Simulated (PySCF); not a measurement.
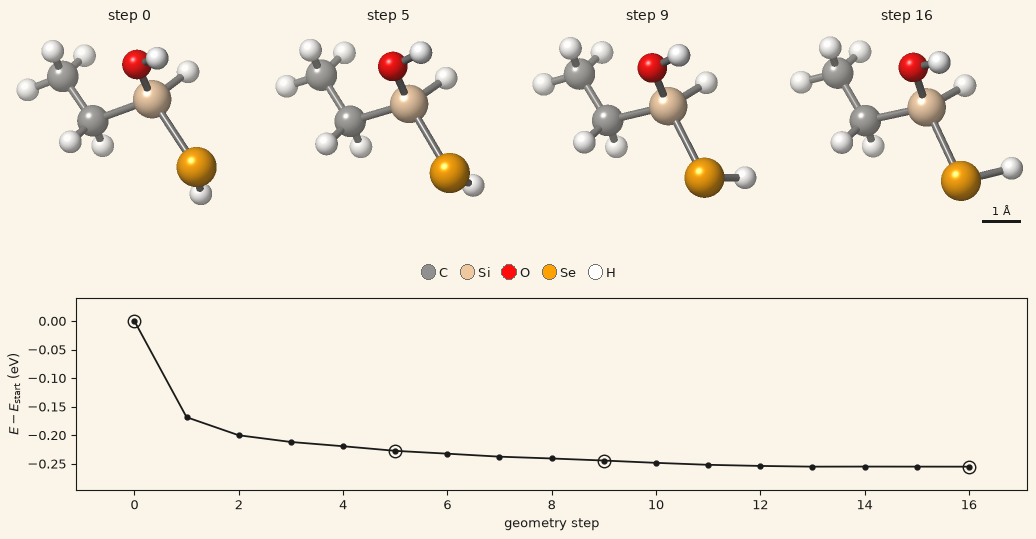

Frames of a relaxation of C₂H₈OSeSi, marked on the history of the run. The picture is a ball-and-stick view, seen from a free direction.

The start comes from GFN2-xTB. Its atoms were then displaced at random by about 0.01 Å.

Computed with PBE0-D3(BJ)/def2-SVP geometry optimisation, gas phase in PySCF 2.14.0, density-fitted response routines. 

Describe the path.

An H atom moves most after the best rigid fit: 1.28 Å. By element the largest moves are H 1.28 Å, Se 0.52 Å, Si 0.23 Å, C 0.13 Å, O 0.12 Å. Near-neighbour distances that change, for instance: O–Si 1.612 → 1.667 Å, C–H 1.065 → 1.100 Å, Se–Si 2.328 → 2.295 Å, H–O 0.936 → 0.962 Å. Bond angles that change, for instance: Si–O–H 125.8° → 116.3°, O–Si–Se 105.4° → 111.2°, C–Si–O 108.8° → 105.8°. Among other motions, groups turn about Se–Si by about 80°. After 16 geometry steps the energy has fallen by 0.255 eV. From step 0 to 5: an H atom moves most (0.42 Å), energy −0.227 eV. From step 5 to 9: an H atom moves most (0.45 Å), energy −0.017 eV. From step 9 to 16: an H atom moves most (0.49 Å), energy −0.011 eV.

The PBE0-D3(BJ)/def2-SVP geometry optimisation behind this (13 atoms in its input) needed 2.4 min of wall time on one thread of Arm Neoverse V1, with a peak memory of 0.53 GiB. The host was shared with other jobs, which can slow a run.
